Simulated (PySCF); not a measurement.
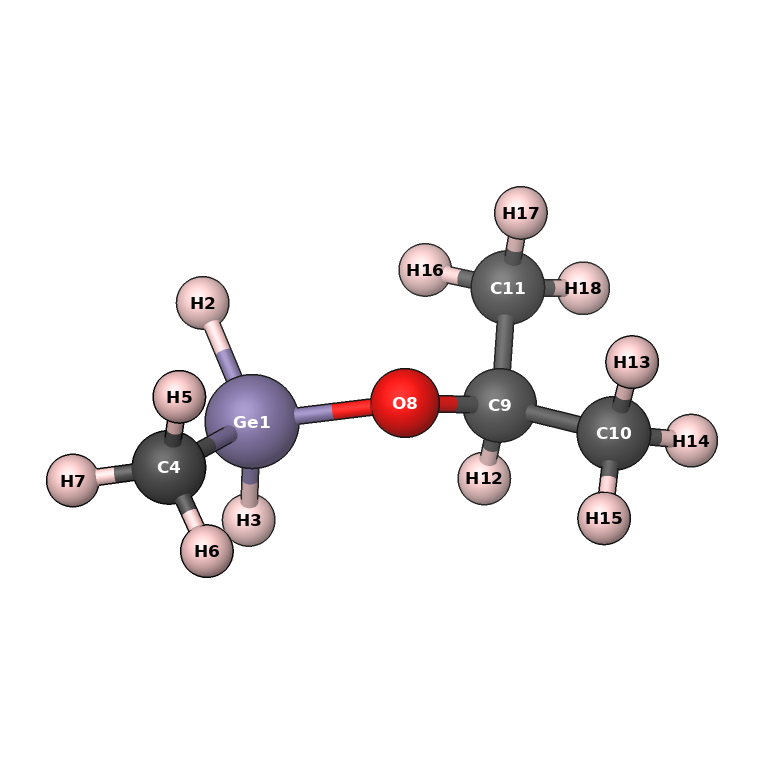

The geometry was computed by an optimisation with PBE0-D3(BJ)/def2-SVP. No frequency run is at hand to confirm it as a minimum. Level of theory: delta-SCF UKS SCAN, pcX-2 on the ionised atom (unc-x2c-TZVPall on a metal), pcseg-1 elsewhere, spin-free X2C (PySCF 2.14.0).

Give the core-electron binding energies (to vacuum) of C4 1s, O8 1s, C9 1s, C10 1s.

```json
{"atom": "C4", "level": "1s", "binding energy (eV)": "290.4"}
{"atom": "O8", "level": "1s", "binding energy (eV)": "537.0"}
{"atom": "C9", "level": "1s", "binding energy (eV)": "291.8"}
{"atom": "C10", "level": "1s", "binding energy (eV)": "290.3"}
```

Run time: the PySCF run behind this (18 atoms in its input) took 96 s of wall time on one thread of AMD EPYC, with a peak memory of 0.75 GiB. The host was shared with other jobs, which can slow a run.
